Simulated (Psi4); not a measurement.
**C2H2BrF3 (2-bromo-1,1,1-trifluoroethane): TPSSh/cc-pVDZ**

What is the vertical ionisation energy of C2H2BrF3 (2-bromo-1,1,1-trifluoroethane) at TPSSh/cc-pVDZ? 

The results are computed with Psi4 1.11.

1 further run of the same task is left out (set aside as unsound or not needed).

## Step 1: The molecule

C2H2BrF3 has 8 atoms, charge 0, and is taken as a singlet. As SMILES, `FC(F)(F)CBr`. Geometry: relaxed at PBE0-D4/def2-TZVP.

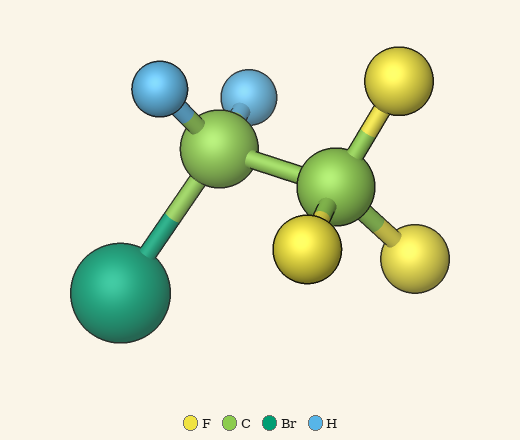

Viewed from a chosen angle; fluorine yellow, carbon green, bromine teal, hydrogen blue.

## Step 2: Energy and gradient at TPSSh/cc-pVDZ

The input, calc.py:

```python
import psi4

psi4.set_memory('1600 MB')
psi4.set_num_threads(1)
psi4.set_output_file('run.log', False)

molecule = psi4.geometry("""
F     -1.16711375    -2.05575746     2.27677983
C      0.47999044    -1.22743381     0.56315728
F      2.67095780    -0.80642173     1.72809785
F      0.84950748    -3.09748789    -1.11021410
C     -0.46884105     1.06977396    -0.83813133
Br    -1.06004187     3.89028469     1.37271595
H     -2.24136636     0.59855185    -1.76404044
H      0.93688842     1.62854708    -2.22840284
units bohr
symmetry c1
no_reorient
no_com
""")

options = {'basis': 'cc-pVDZ', 'puream': True, 'e_convergence': 1e-09, 'd_convergence': 1e-08, 'scf_type': 'pk', 'dft_radial_points': 99, 'dft_spherical_points': 590}
psi4.set_options(options)

result = psi4.gradient('tpssh')
print('gradient / Eh bohr^-1')
print(result.np.round(6))
for k, v in sorted(psi4.core.scalar_variables().items()):
    print(f'{k:45s} {v:18.10f}')
```

Run with:

```sh
python calc.py
```

run.log:

```text
[...]
  Running in c1 symmetry.
[...]
  Nuclear repulsion =  449.795900003074109
[...]
  Multiplicity = 1
[...]
  Nalpha       = 38
  Nbeta        = 38
[...]
    Number of basis functions: 107
[...]
   @RKS iter   1: -2950.79738360751207   -1.31035e+00   7.14667e-03 ADIIS/DIIS
[...]
   @RKS iter  12: -2951.01293469513530   -5.00222e-12   2.47882e-09 DIIS
[...]
  @RKS Final Energy: -2951.01293469513530
   => Energetics <=
    Nuclear Repulsion Energy =            449.7959000030741095
    One-Electron Energy =               -4999.1093073695474231
    Two-Electron Energy =                1719.4989122837669129
    DFT Exchange-Correlation Energy =    -121.1984396124288850
    Empirical Dispersion Energy =           0.0000000000000000
    VV10 Nonlocal Energy =                  0.0000000000000000
    Total Energy =                      -2951.0129346951353000
[...]
 Multipole Moments:
 ------------------------------------------------------------------------------------
     Multipole            Electronic (a.u.)      Nuclear  (a.u.)        Total (a.u.)
 ------------------------------------------------------------------------------------
 L = 1.  Multiply by 2.5417464519 to convert [e a0] to [Debye]
 Dipole X            :         17.0185945          -17.1588833           -0.1402887
 Dipole Y            :        -83.6629453           83.8041003            0.1411549
 Dipole Z            :        -69.1042309           68.4547429           -0.6494880
 Magnitude           :                                                    0.6792940
[...]
  -Total Gradient:
     Atom            X                  Y                   Z
    ------   -----------------  -----------------  -----------------
       1        0.009761070710     0.004417104223    -0.009926518191
       2        0.002656979649    -0.006679312812     0.003179713907
       3       -0.012670045880    -0.002885334350    -0.006711748981
       4       -0.001877473292     0.010276990185     0.010170320488
       5       -0.000806272056     0.002852319024     0.000854386956
       6        0.001494022242    -0.006692421535    -0.004704420228
       7        0.005499139621     0.000889731022     0.002880902733
       8       -0.004045261849    -0.002208651812     0.004257840432
[...]
```

The script printed:

```text
gradient / Eh bohr^-1
[[ 0.009761  0.004417 -0.009927]
 [ 0.002657 -0.006679  0.00318 ]
 [-0.01267  -0.002885 -0.006712]
 [-0.001877  0.010277  0.01017 ]
 [-0.000806  0.002852  0.000854]
 [ 0.001494 -0.006692 -0.004704]
 [ 0.005499  0.00089   0.002881]
 [-0.004045 -0.002209  0.004258]]
CURRENT ENERGY                                  -2951.0129346951
CURRENT REFERENCE ENERGY                        -2951.0129346951
DD SOLVATION ENERGY                                 0.0000000000
DFT FUNCTIONAL TOTAL ENERGY                     -2951.0129346951
DFT TOTAL ENERGY                                -2951.0129346951
DFT VV10 ENERGY                                     0.0000000000
DFT XC ENERGY                                    -121.1984396124
GRID ELECTRONS ALPHA                               38.0000002784
GRID ELECTRONS BETA                                38.0000002784
GRID ELECTRONS TOTAL                               76.0000005567
NUCLEAR REPULSION ENERGY                          449.7959000031
ONE-ELECTRON ENERGY                             -4999.1093073695
PCM POLARIZATION ENERGY                             0.0000000000
PE ENERGY                                           0.0000000000
SCF ITERATION ENERGY                            -2951.0129346951
SCF ITERATIONS                                     12.0000000000
SCF TOTAL ENERGY                                -2951.0129346951
TWO-ELECTRON ENERGY                              1719.4989122838
XC GRID RADIAL POINTS                              99.0000000000
XC GRID SPHERICAL POINTS                          590.0000000000
XC GRID TOTAL POINTS                           437437.0000000000
```

Wall time 2.8 min (1 thread of Intel Xeon 6975P-C (Granite Rapids), shared host); peak memory 0.83 GiB.

## Step 3: The doublet cation: the energy at UTPSSh/cc-pVDZ

The input, job.dat:

```
memory 1.6 GB

molecule {
  1 2
  F     -0.617610    -1.087860     1.204820
  C      0.254000    -0.649530     0.298010
  F      1.413410    -0.426740     0.914470
  F      0.449540    -1.639120    -0.587500
  C     -0.248100     0.566100    -0.443520
  Br    -0.560950     2.058650     0.726410
  H     -1.186080     0.316740    -0.933490
  H      0.495780     0.861790    -1.179220
  units angstrom
  symmetry c1
  no_reorient
  no_com
}

set basis cc-pVDZ
set reference uks
set puream true
set e_convergence 1e-09
set d_convergence 1e-08
set scf_type pk
set dft_radial_points 99
set dft_spherical_points 590
set maxiter 100

E, wfn = energy("tpssh", return_wfn=True)
```

Run with:

```sh
psi4 -n 1 job.dat job.out
```

job.out:

```text
[...]
  Running in c1 symmetry.
[...]
  Nuclear repulsion =  449.795899933837575
[...]
  Multiplicity = 2
[...]
  Nalpha       = 38
  Nbeta        = 37
[...]
    Number of basis functions: 107
[...]
   @UKS iter   1: -2950.44553964028410   -9.58508e-01   6.41140e-03 DIIS/ADIIS
[...]
   @UKS iter  20: -2950.60765990261416   -3.18323e-12   5.18460e-09 DIIS
[...]
   @S^2 Observed:                7.523938166E-01
[...]
    Orbital Energies [Eh]
    ---------------------
    Alpha Occupied:
       1A   -482.941598     2A    -62.657044     3A    -56.446551
       4A    -56.443063     5A    -56.439176     6A    -24.833405
       7A    -24.833360     8A    -24.828582     9A    -10.568091
      10A    -10.455765    11A     -8.993899    12A     -6.817850
      13A     -6.809593    14A     -6.795568    15A     -2.938587
      16A     -2.937881    17A     -2.927076    18A     -2.921317
      19A     -2.919102    20A     -1.480370    21A     -1.391769
      22A     -1.385739    23A     -1.130936    24A     -0.986969
      25A     -0.846870    26A     -0.766322    27A     -0.759479
      28A     -0.752740    29A     -0.708695    30A     -0.685549
      31A     -0.622957    32A     -0.621413    33A     -0.618841
      34A     -0.601873    35A     -0.579815    36A     -0.578120
[...]
  @UKS Final Energy: -2950.60765990261416
   => Energetics <=
    Nuclear Repulsion Energy =            449.7958999338375747
    One-Electron Energy =               -4979.1826005121129128
    Two-Electron Energy =                1699.6533814750000602
    DFT Exchange-Correlation Energy =    -120.8743407993390946
    Empirical Dispersion Energy =           0.0000000000000000
    VV10 Nonlocal Energy =                  0.0000000000000000
    Total Energy =                      -2950.6076599026141594
[...]
 Multipole Moments:
 ------------------------------------------------------------------------------------
     Multipole            Electronic (a.u.)      Nuclear  (a.u.)        Total (a.u.)
 ------------------------------------------------------------------------------------
 L = 1.  Multiply by 2.5417464519 to convert [e a0] to [Debye]
 Dipole X            :         16.2437365          -17.1588833           -0.9151468
 Dipole Y            :        -80.9224493           83.8041002            2.8816509
 Dipole Z            :        -68.3296148           68.4547431            0.1251282
 Magnitude           :                                                    3.0260639
[...]
```

Wall time 3.3 min (1 thread of Intel Xeon 6975P-C (Granite Rapids), shared host); peak memory 0.85 GiB.

## Step 4: Results

At TPSSh/cc-pVDZ:

| quantity | value |
| --- | --- |
| singlet C2H2BrF3: total energy | -2951.01293 Eh |
| singlet C2H2BrF3: dipole moment | 1.73 D |
| singlet C2H2BrF3: HOMO energy | -7.67 eV |
| singlet C2H2BrF3: LUMO energy | -0.75 eV |
| singlet C2H2BrF3: HOMO–LUMO gap | 6.91 eV |
| singlet C2H2BrF3: largest force on an atom | 0.752 eV/Å |
| doublet cation: total energy | -2950.60766 Eh |
| doublet cation: HOMO energy (highest over α and β) | -15.09 eV |
| doublet cation: LUMO energy (lowest over α and β) | -14.26 eV |
| doublet cation: ⟨S²⟩ | 0.752 |
| vertical ionisation energy (to the doublet cation) | 11.028 eV |

In words: Removing an electron at fixed nuclei costs 11.03 eV (254 kcal/mol). The largest force (singlet C2H2BrF3) is 0.75 eV/Å: the shape isn't a stationary point for this species at this level. The negative HOMO energy of the first species, 7.67 eV, lies 3.36 eV below that difference.
